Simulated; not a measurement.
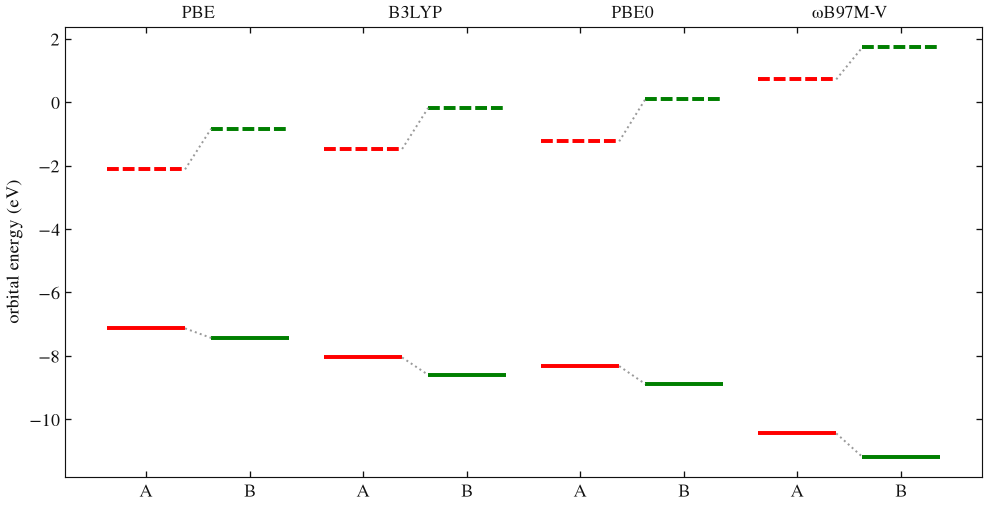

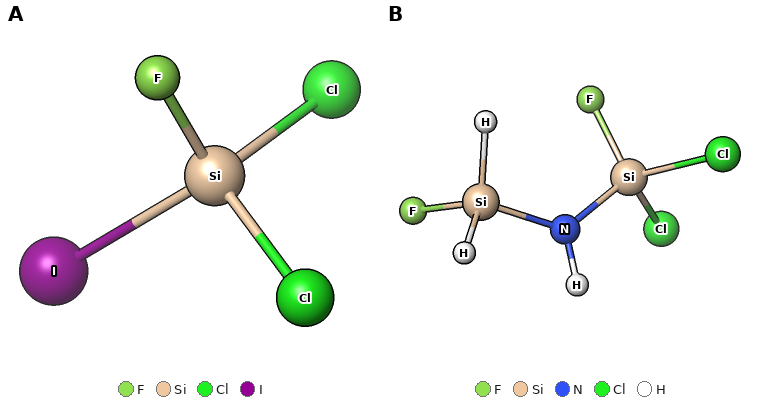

One change: A, SiICl₂F (SMILES F[Si](Cl)(Cl)I), becomes B, Si₂NH₃Cl₂F₂ (SMILES F[SiH2]N[Si](F)(Cl)Cl). I on Si is replaced by SiNH₃F (bound through N). HOMO (solid) and LUMO (dashed) computed in def2-TZVPP at PBE0-D4/def2-TZVP geometries, both minima by their frequencies, gas phase. Empty levels above zero depend strongly on the basis.

Q: What does the change do to HOMO and LUMO?

A: PBE: the HOMO falls by 0.30 eV, the LUMO rises by 1.28 eV, and the separation goes from 5.02 to 6.60 eV. B3LYP: the HOMO falls by 0.55 eV, the LUMO rises by 1.30 eV, and the separation goes from 6.57 to 8.42 eV. PBE0: the HOMO falls by 0.56 eV, the LUMO rises by 1.33 eV, and the separation goes from 7.09 to 8.98 eV. ωB97M-V: the HOMO falls by 0.74 eV, the LUMO rises by 1.01 eV, and the separation goes from 11.17 to 12.91 eV.

Q: Do the functionals agree on the effect?

A: They agree on the direction for both levels; the HOMO shift lies between −0.74 and −0.30 eV and the LUMO shift between 1.01 and 1.33 eV, while the separations themselves differ by up to 6.3 eV between functionals.

Caveats: core potentials past krypton; spin-orbit coupling is left out, and with I it can shift these values; one conformer of each flexible molecule.
